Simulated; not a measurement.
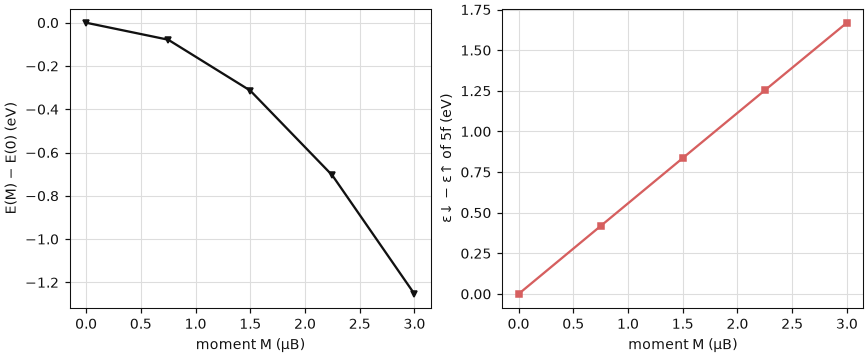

For Es²⁺ in [Rn] 5f11, the spin moment of the 5f shell is fixed at a series of values. Computed with the in-house radial solver: scalar-relativistic Kohn-Sham, BLYP, spin-polarised, spherical densities, finite nucleus. The plot shows the energy and the exchange splitting.

### Describe both curves.

The energy falls with the moment, to −1.25 eV at M = 3 μB, the largest moment run, in line with Hund's first rule (at fractional spins the functional's fractional-spin error adds to the fall). A fit E = −I M²/4 gives an exchange integral I of about 0.56 eV, and the exchange splitting grows nearly in proportion to M, to 1.67 eV (0.56 eV per μB).

Timing: 5 timed runs behind this took 0.46 s of wall time each, on one thread (processor not recorded).
